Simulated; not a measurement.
# Calculations on SiH₅SF

Part 1: Relaxation

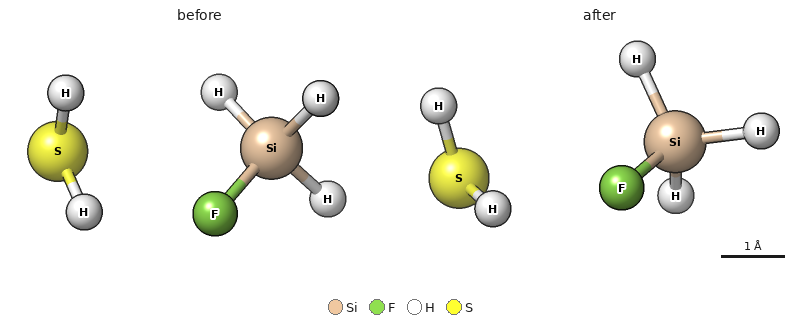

The structure of SiH₅SF before (left) and after (right) a relaxation, at one scale.

A ball-and-stick model, seen face on.

The run was meant to prepare an end point of a later path (reaction) calculation, from a guessed geometry; whether the relaxed structure still is that end point isn't judged here.

Method: RKS PBE0-D4/def2-SVP.

Input file:
```yaml
crystal:
  periodic: [false, false, false]
  atoms:
    - { symbol: Si, position_ang: [-0.57899, 0.194305, -1.065594] }
    - { symbol: F, position_ang: [0.955509, -0.39767, -0.86841] }
    - { symbol: H, position_ang: [-1.328486, -0.787177, -1.894737] }
    - { symbol: H, position_ang: [-1.258629, 0.430978, 0.228516] }
    - { symbol: H, position_ang: [-0.424758, 1.484517, -1.799368] }
    - { symbol: H, position_ang: [1.354894, -0.9783, 1.194905] }
    - { symbol: S, position_ang: [0.461212, -0.621834, 2.147798] }
    - { symbol: H, position_ang: [0.819249, 0.675181, 2.05699] }
basis:
  gaussian: { orbitals: def2-SVP }
hamiltonian:
  xc: pbe0
  dispersion: d4
relax:
  f_tol: 0.03
  max_steps: 50
```

Run as
```bash
dft run input.yaml --threads 2 --pin off --max-ram 3072MiB --backend cpu --events-out ev --progress --plain --runs-dir out
```

Summarise the run.

The atom that moves furthest after the best rigid fit is H4 (0.92 Å). Largest moves by element: H 0.92 Å, F 0.60 Å, S 0.49 Å, Si 0.19 Å. Near-neighbour distances that change, for instance: Si1–F2 1.657 → 1.634 Å, Si1–H4 1.481 → 1.487 Å, H6–S7 1.354 → 1.350 Å. Bond angles that change, for instance: F2–Si1–H4 112.2° → 108.9°. The energy falls by 4.12 kcal/mol in 17 accepted moves (19 points after the start). The largest force component goes from 0.64 to 0.0022 eV/Å. The line search rejected the trial steps at points 7, 8 of the run, counted from 0. The forces were under the threshold at step 9 (counted from 0), but the run went on from there.

Part 2: Relaxation

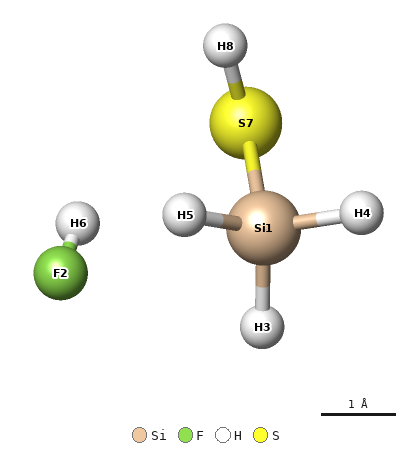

Starting structure of SiH₅SF. Style: ball-and-stick. Shown at a tilt.

The run was meant to prepare an end point of a later path (reaction) calculation, from a guessed geometry; whether the relaxed structure still is that end point isn't judged here.

Level of theory: RKS PBE0-D4/def2-SVP.

The input:
```yaml
crystal:
  periodic: [false, false, false]
  atoms:
    - { symbol: Si, position_ang: [-0.843713, 0.255031, -0.281732] }
    - { symbol: F, position_ang: [1.800676, -0.877398, -1.076478] }
    - { symbol: H, position_ang: [-1.042807, -0.993495, -1.062115] }
    - { symbol: H, position_ang: [-2.16873, 0.910885, -0.063605] }
    - { symbol: H, position_ang: [0.066599, 1.223063, -0.950289] }
    - { symbol: H, position_ang: [1.831313, -1.013996, -0.175003] }
    - { symbol: S, position_ang: [-0.017074, -0.371993, 1.61702] }
    - { symbol: H, position_ang: [0.373736, 0.867903, 1.992302] }
basis:
  gaussian: { orbitals: def2-SVP }
hamiltonian:
  xc: pbe0
  dispersion: d4
relax:
  f_tol: 0.03
  max_steps: 50
```

Launched with:
```bash
dft run input.yaml --threads 2 --pin off --max-ram 3072MiB --backend cpu --events-out ev --progress --plain --runs-dir out
```

**Where does the relaxation end?**

Over 9 accepted moves (10 points after the start) the energy falls by 0.081 eV. Largest force component: 0.97 eV/Å at the start, 0.021 eV/Å at the end. The line search rejected the trial step at point 6 of the run, counted from 0. The largest moves after the best rigid fit, 0.25 Å, are those of F2 and H6. By element the largest moves are H 0.25 Å, F 0.25 Å, S 0.19 Å, Si 0.06 Å. Among the contacts that change: F2–H6 0.912 → 0.934 Å, Si1–S7 2.164 → 2.175 Å. Cost: 5.7 s on 2 threads of AMD EPYC 9R45 96-Core Processor (Zen 5) (shared host), peak memory 0.16 GiB.

Step by step:

| step | E − E(0), eV | largest force component, eV/Å | note |
| --- | --- | --- | --- |
| 0 | 0.0000 | 0.9747 |  |
| 1 | -0.0036 | 2.1213 |  |
| 2 | -0.0214 | 0.9428 |  |
| 3 | -0.0529 | 0.9669 |  |
| 4 | -0.0566 | 0.2474 |  |
| 5 | -0.0675 | 0.2889 |  |
| 6 | -0.0624 | 0.8952 | rejected |
| 7 | -0.0797 | 0.0485 |  |
| 8 | -0.0804 | 0.0139 |  |
| 9 | -0.0808 | 0.0437 |  |
| 10 | -0.0809 | 0.0207 |  |

Final geometry:

```xyz
8

Si   -0.8903    0.2671   -0.3238
F     1.9762   -0.9197   -0.9103
H    -1.1500   -0.9613   -1.1168
H    -2.1768    0.9324    0.0324
H    -0.0115    1.2282   -1.0413
H     1.6822   -0.8857   -0.0240
S     0.0927   -0.4437    1.4814
H     0.4774    0.7826    1.9025
```

After the run, drawn alike:

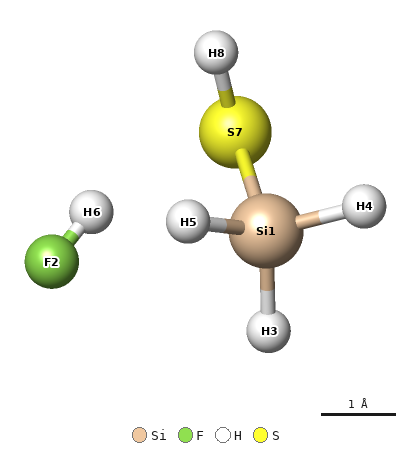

Limits of the set-up: the start holds two separate molecules, 2.7 Å apart at their closest, whose relative position is a soft coordinate.

Part 3: Path

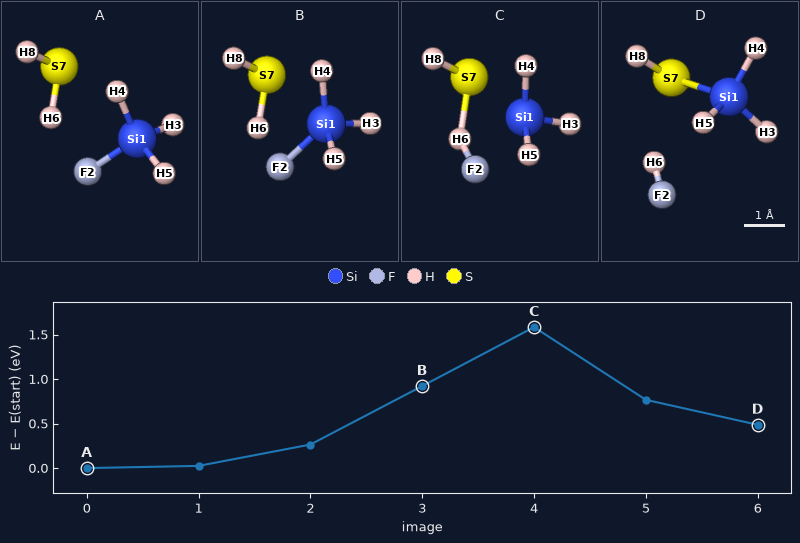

A search for the minimum-energy path of SiH$_{5}$SF, made up at the start of SiH₃F and H2S by the nudged elastic band. Images are numbered from 0 (start) to 6 (end). Frames A to D are images 0, 3, 4, 6. Style: ball-and-stick. Shown from a free direction.

The calculation used RKS PBE0-D4/def2-SVP. Set-up: 5 movable images; climbing image; force threshold 0.05 eV/Å; iteration limit 60; starting path through a guess of the saddle point.

> Read off the barrier and say what moves.

The energy climbs by 1.58 eV to image 4 and then falls by 1.10 eV, so the end point sits at +0.49 eV. Breaking: H6–S7 (1.35 → 1.65 at the top → 2.23 Å), Si1–F2 (1.63 → 1.95 at the top → 3.16 Å). Forming: F2–H6 (2.29 → 1.12 at the top → 0.93 Å), Si1–S7 (3.63 → 2.46 at the top → 2.17 Å). The band converged in 15 iterations. The largest component of the band force went from 4.1 to 0.03 eV/Å. The climbing image converged on the top of the path. Its vibrational analysis gives one imaginary mode (610i cm⁻¹), as a transition state must have.

Limits of the set-up: the start holds two separate molecules, 2.3 Å apart at their closest, whose relative position is a soft coordinate.

The run took 34 s on 2 threads of AMD EPYC 9R45 96-Core Processor (Zen 5), with other jobs on the host, peak memory 0.18 GiB.
